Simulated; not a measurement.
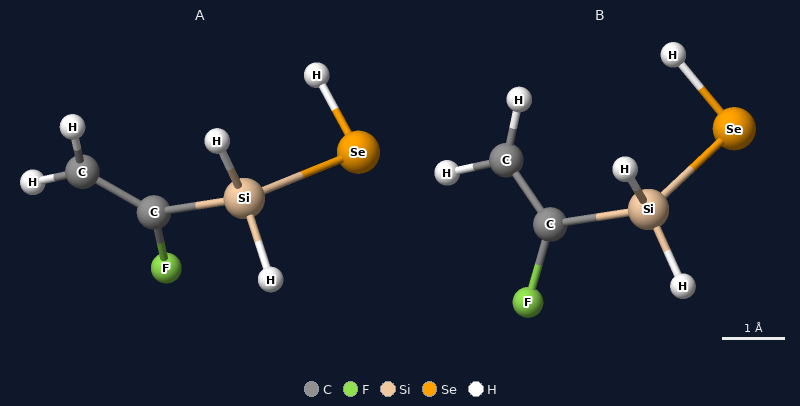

Two geometries of C2H5FSeSi (coarse preliminary run), drawn at one scale. One is the start of a relaxation, the other its converged end. A ball-and-stick model, seen at a tilt.

All numbers below come from RKS PBE-D4/def2-SVP. (force threshold 0.03 eV/Å; at most 200 steps)

Which one is relaxed?

Structure A is the relaxed one. The start comes from a force field. After 13 accepted moves (14 points after the start) the energy has fallen by 0.538 eV. Largest force component: 3.6 eV/Å at the start, 0.015 eV/Å at the end. The line search rejected the trial step at point 11 of the run, counted from 0. The largest move after the best rigid fit is that of an H atom, 1.18 Å. Largest moves by element: H 1.18 Å, F 1.16 Å, Se 0.55 Å, C 0.50 Å, Si 0.19 Å. Among the contacts that change: H–Si 1.399 → 1.501 Å, H–Se 1.562 → 1.486 Å, Se–Si 2.225 → 2.297 Å, C–H 1.160 → 1.102 Å. Among the angles between lasting bonds that change: Se–Si–H 112.0° → 103.9°, C–C–Si 119.4° → 125.4°, C–C–H 125.5° → 119.9°. Among other motions, groups turn about C–Si by about 55°. Cost: 23 s on 4 threads of Arm Neoverse V1 (shared host).
